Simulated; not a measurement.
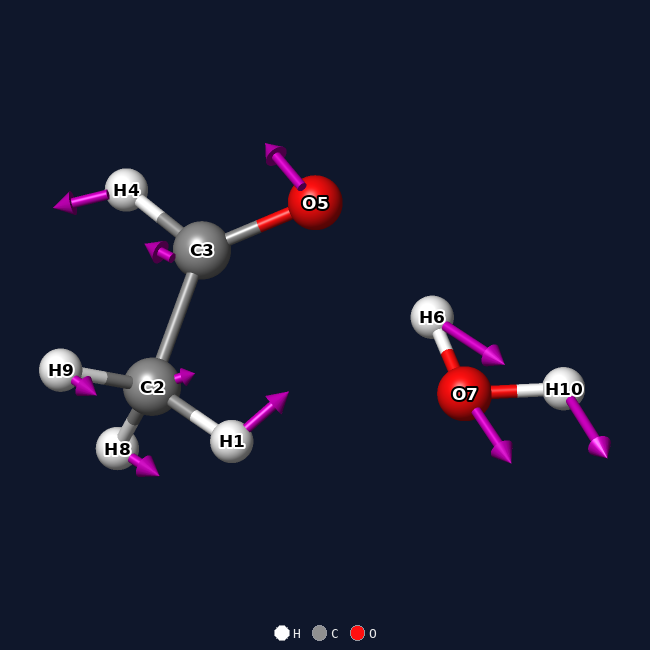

The arrows show one normal mode. Harmonic vibrations computed with RKS PBE0-D4/def2-TZVP at a stationary point of the same level.

Estimate its harmonic wavenumber.

181 cm⁻¹; it is mode 5 of 24 counted from the lowest.

The PBE0-D4/def2-TZVP vibrational analysis behind this (10 atoms in its input) took 48 s (wall time) on 4 threads (processor not recorded). The program was a development build.
